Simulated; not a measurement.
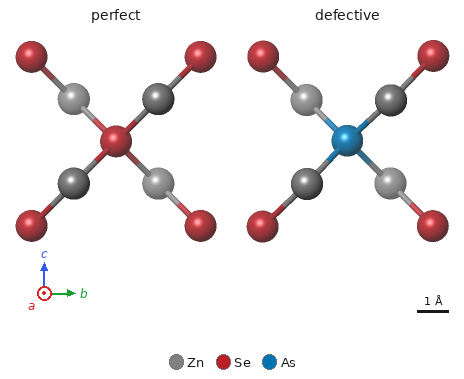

Left: perfect ZnSe. Right: the same region with one point defect, after relaxing the atoms in a supercell of 64 sites. A ball-and-stick model of the atoms within 4.6 Å of one point, in a slice 4.2 Å thick across the line of sight, seen along the a axis.

The calculation used DFT, PBEsol, PAW, plane waves. Settings: plane-wave cutoff 420 eV; k-point mesh 1 × 1 × 1; mesh shifted by (0.25, 0.25, 0.25); collinear spin. Fermi-Dirac smearing of 0.01 eV. The axes drawn are those of the host's conventional cell.

> What kind of defect was made?

A selenium atom is replaced by arsenic.

The charge state of the cell is 0.

> How does the lattice respond?

In the host the Se atom has 4 Zn at 2.44 Å; the As atom ends with 4 Zn at 2.36 to 2.44 Å. Of the host's atoms, a zinc atom moves furthest from its site, by 0.09 Å. The cell's net moment is 1.00 μB.

Time and hardware: the PBEsol relaxation behind this (64 atoms in its input) took 14 s on one NVIDIA GB300 GPU, with 8 threads of Arm Neoverse V2. The machine was shared, so the time is rough. The program was a development build.
